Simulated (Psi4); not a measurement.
**Run report: SiCl4, single-point calculation**

System: SiCl4.
Method: r2SCAN/aug-cc-pVDZ, RKS (Psi4 1.11).

The geometry comes from this level: PBE0-D4/def2-TZVP.

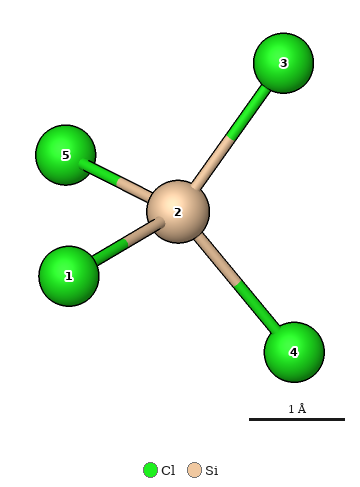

The structure (ball-and-stick view, seen at a tilt; atoms are numbered from 1 in the order of the input).

## Input (cl4si.py)
```python
import psi4

psi4.set_memory('1600 MB')
psi4.set_num_threads(1)
psi4.core.set_output_file('output.dat', False)

m = psi4.geometry("""
0 1
Cl    -0.962600    -0.087600     1.762300
Si     0.010000    -0.014700    -0.008300
Cl     1.655400    -1.185900     0.078100
Cl    -1.212100    -0.676900    -1.476100
Cl     0.559300     1.891400    -0.397500
symmetry c1
""")

options = {'basis': 'aug-cc-pVDZ', 'scf_type': 'df', 'diis_max_vecs': 4}
psi4.set_options(options)

E = psi4.energy('R2SCAN')
print(f'total energy {E:.8f} hartree = {E * 27.211386:.5f} eV')
```

Hardware: 1 thread of Intel Xeon @ 2.50GHz (Skylake/Cascade Lake), 12 GiB of memory available, shared host.

Launch command:
```bash
python cl4si.py
```

## Output
```
=> Loading Basis Set <=

    Name: AUG-CC-PVDZ
    Role: ORBITAL
    Keyword: BASIS

         ---------------------------------------------------------
                                   SCF
                              RKS Reference
                        1 Threads,   1525 MiB Core
         ---------------------------------------------------------

  ==> Geometry <==

    Molecular point group: c1
    Full point group: C1

    Geometry (in Angstrom), charge = 0, multiplicity = 1:

       Center              X                  Y                   Z               Mass
    ------------   -----------------  -----------------  -----------------  -----------------
         CL          -0.972600000000    -0.072858333791     1.770600000000    34.968852682000
         SI          -0.000000000000     0.000041666209     0.000000000000    27.976926534650
         CL           1.645400000000    -1.171158333791     0.086400000000    34.968852682000
         CL          -1.222100000000    -0.662158333791    -1.467800000000    34.968852682000
         CL           0.549300000000     1.906141666209    -0.389200000000    34.968852682000

  Running in c1 symmetry.

  Rotational constants: A =      0.04424  B =      0.04424  C =      0.04424 [cm^-1]
  Rotational constants: A =   1326.27507  B =   1326.24650  C =   1326.21067 [MHz]
  Nuclear repulsion =  527.177977359409056

  Charge       = 0
  Multiplicity = 1
  Electrons    = 82
  Nalpha       = 41
  Nbeta        = 41

  ==> Algorithm <==

  SCF Algorithm Type is DF.
  DIIS enabled.
  MOM disabled.
  Fractional occupation disabled.
  Guess Type is SAD.
  Energy threshold   = 1.00e-06
  Density threshold  = 1.00e-06
  Integral threshold = 1.00e-12

  ==> Primary Basis <==

  Basis Set: AUG-CC-PVDZ
    Blend: AUG-CC-PVDZ
    Number of shells: 55
    Number of basis functions: 135
    Number of Cartesian functions: 145
    Spherical Harmonics?: true
    Max angular momentum: 2

  ==> DFT Potential <==

   => LibXC <=

    Version 7.1.2

   => Composite Functional: R2SCAN <=

    r2SCAN Meta-GGA XC Functional  (0.1021/acs.jpclett.0c02405)

    Deriv               =              1
    GGA                 =           TRUE
    Meta                =           TRUE

    Exchange Hybrid     =          FALSE
    MP2 Hybrid          =          FALSE

   => Exchange Functionals <=

    1.0000   XC_MGGA_X_R2SCAN

   => Correlation Functionals <=

    1.0000   XC_MGGA_C_R2SCAN

   => LibXC Density Thresholds  <==

    XC_MGGA_C_R2SCAN:  1.00E-15
    XC_MGGA_X_R2SCAN:  1.00E-11

   => Molecular Quadrature <=

    Radial Scheme          =       TREUTLER
    Pruning Scheme         =           NONE
    Nuclear Scheme         =       TREUTLER

    Blocking Scheme        =         OCTREE
    BS radius alpha        =              1
    Pruning alpha          =              1
    Radial Points          =             75
    Spherical Points       =            302
    Total Points           =         109629
    Total Blocks           =            951
    Max Points             =            256
    Max Functions          =            135
    Weights Tolerance      =       1.00E-15

   => Loading Basis Set <=

    Name: (AUG-CC-PVDZ AUX)
    Role: JKFIT
    Keyword: DF_BASIS_SCF

  ==> Integral Setup <==

  DFHelper Memory: AOs need 0.093 GiB; user supplied 0.177 GiB.
  SCF_SUBTYPE=INCORE selected. In-core MEM_DF algorithm will be used.
  Using in-core AOs.

  ==> MemDFJK: Density-Fitted J/K Matrices <==

    J tasked:                   Yes
    K tasked:                    No
    wK tasked:                   No
    Memory [MiB]:               181
    Algorithm:                 Core
    Schwarz Cutoff:           1E-12
    Mask sparsity (%):       0.0000
    Fitting Condition:        1E-10

   => Auxiliary Basis Set <=

  Basis Set: (AUG-CC-PVDZ AUX)
    Blend: AUG-CC-PVDZ-JKFIT
    Number of shells: 200
    Number of basis functions: 640
    Number of Cartesian functions: 750
    Spherical Harmonics?: true
    Max angular momentum: 3

  Cached 100.0% of DFT collocation blocks in 0.941 [GiB].

  Minimum eigenvalue in the overlap matrix is 1.5794212492E-03.
  Reciprocal condition number of the overlap matrix is 2.2096745339E-04.
    Using symmetric orthogonalization.

  ==> Pre-Iterations <==

  SCF Guess: Superposition of Atomic Densities via on-the-fly atomic UHF (no occupation information).

   -------------------------
    Irrep   Nso     Nmo
   -------------------------
     A        135     135
   -------------------------
    Total     135     135
   -------------------------

  ==> Iterations <==

                           Total Energy        Delta E     RMS |[F,P]|

   @DF-RKS iter SAD: -2130.57593669439029   -2.13058e+03   0.00000e+00
   @DF-RKS iter   1: -2130.30297838255228    2.72958e-01   2.68983e-03 DIIS/ADIIS
   @DF-RKS iter   2: -2130.30760552373613   -4.62714e-03   2.53961e-03 DIIS/ADIIS
   @DF-RKS iter   3: -2130.36999941642625   -6.23939e-02   7.33622e-04 DIIS/ADIIS
   @DF-RKS iter   4: -2130.37568261879278   -5.68320e-03   5.45239e-05 DIIS
   @DF-RKS iter   5: -2130.37571056507477   -2.79463e-05   4.92537e-06 DIIS
   @DF-RKS iter   6: -2130.37571077006760   -2.04993e-07   8.36434e-07 DIIS
  Energy and wave function converged.

  ==> Post-Iterations <==

   Electrons on quadrature grid:
      Ntotal   =   82.0000133496 ; deviation = 1.335e-05

    Orbital Energies [Eh]
    ---------------------

    Doubly Occupied:

       1A   -101.236450     2A   -101.236429     3A   -101.236427
       4A   -101.236421     5A    -66.009250     6A     -9.400585
       7A     -9.400565     8A     -9.400562     9A     -9.400557
      10A     -7.143467    11A     -7.143445    12A     -7.143438
      13A     -7.143432    14A     -7.136524    15A     -7.136520
      16A     -7.136511    17A     -7.136508    18A     -7.136505
      19A     -7.136497    20A     -7.136496    21A     -7.136494
      22A     -5.359826    23A     -3.702352    24A     -3.702350
      25A     -3.702345    26A     -0.865291    27A     -0.816025
      28A     -0.816012    29A     -0.816009    30A     -0.529429
      31A     -0.431336    32A     -0.431327    33A     -0.431326
      34A     -0.354338    35A     -0.354332    36A     -0.344147
      37A     -0.344146    38A     -0.344141    39A     -0.314019
      40A     -0.314017    41A     -0.314012

    Virtual:

      42A     -0.054190    43A     -0.003848    44A     -0.003847
      45A     -0.003830    46A      0.012877    47A      0.037874
      48A      0.037875    49A      0.037877    50A      0.091113
      51A      0.091113    52A      0.093364    53A      0.093367
      54A      0.093376    55A      0.113592    56A      0.144597
      57A      0.144598    58A      0.144601    59A      0.152646
      60A      0.152659    61A      0.164280    62A      0.164285
      63A      0.164291    64A      0.170438    65A      0.170439
      66A      0.170441    67A      0.197923    68A      0.197926
      69A      0.197927    70A      0.210092    71A      0.312560
      72A      0.312564    73A      0.312566    74A      0.317001
      75A      0.317007    76A      0.317023    77A      0.319314
      78A      0.319325    79A      0.419636    80A      0.419637
      81A      0.419648    82A      0.430072    83A      0.430091
      84A      0.438336    85A      0.454443    86A      0.454460
      87A      0.454495    88A      0.514067    89A      0.514068
      90A      0.514072    91A      0.624990    92A      0.625003
      93A      0.625014    94A      0.656241    95A      0.656251
      96A      0.695837    97A      0.756678    98A      0.756685
      99A      0.756689   100A      0.779878   101A      0.779891
     102A      0.779898   103A      0.850210   104A      0.850219
     105A      0.850248   106A      0.921993   107A      0.977001
     108A      0.977016   109A      0.977032   110A      1.047263
     111A      1.047288   112A      1.170576   113A      1.170598
     114A      1.170611   115A      1.190515   116A      1.210389
     117A      1.210404   118A      1.225501   119A      1.225521
     120A      1.225534   121A      1.233968   122A      1.233993
     123A      1.263399   124A      1.263407   125A      1.263411
     126A      1.325471   127A      1.325511   128A      1.325520
     129A      1.337462   130A      1.337518   131A      1.337524
     132A      1.568658   133A      1.663664   134A      1.663756
     135A      1.663785

    Final Occupation by Irrep:
              A
    DOCC [    41 ]
    NA   [    41 ]
    NB   [    41 ]

  @DF-RKS Final Energy: -2130.37571077006760

   => Energetics <=

    Nuclear Repulsion Energy =            527.1779773594090557
    One-Electron Energy =               -3993.2578685347280043
    Two-Electron Energy =                1469.6326387586909732
    DFT Exchange-Correlation Energy =    -133.9284583534395381
    Empirical Dispersion Energy =           0.0000000000000000
    VV10 Nonlocal Energy =                  0.0000000000000000
    Total Energy =                      -2130.3757107700675988

Computation Completed

Properties will be evaluated at   0.000000,   0.000000,   0.000000 [a0]

Properties computed using the SCF density matrix

 Multipole Moments:

 ------------------------------------------------------------------------------------
     Multipole            Electronic (a.u.)      Nuclear  (a.u.)        Total (a.u.)
 ------------------------------------------------------------------------------------

 L = 1.  Multiply by 2.5417464519 to convert [e a0] to [Debye]
 Dipole X            :          0.0000898            0.0000000            0.0000898
 Dipole Y            :          0.0002293            0.0000314            0.0002607
 Dipole Z            :         -0.0000698            0.0000000           -0.0000698
 Magnitude           :                                                    0.0002845

 ------------------------------------------------------------------------------------

	total time  =         18 seconds =       0.30 minutes
```

## Standard output
```
total energy -2130.37571077 hartree = -57970.47579 eV
```

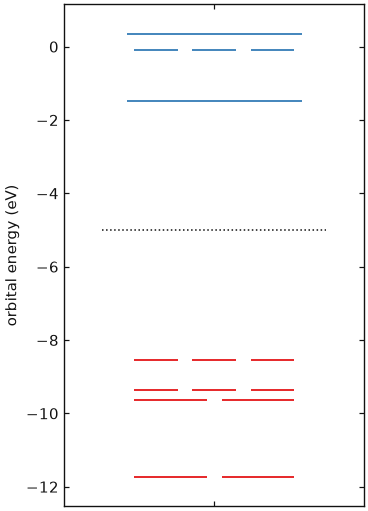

Orbital energies near the frontier; the dotted line parts filled from empty levels, and levels within 0.02 eV of each other stand side by side. Highest filled −8.54 eV, lowest empty −1.47 eV, 7.07 eV apart.

## Key numbers

```csv
quantity,value
outcome,converged
total energy,−2130.375711 hartree
basis functions,135
HOMO,−8.54 eV
LUMO,−1.47 eV
dipole moment,0.00 D
wall time,21 s
peak memory,1.3 GiB
```
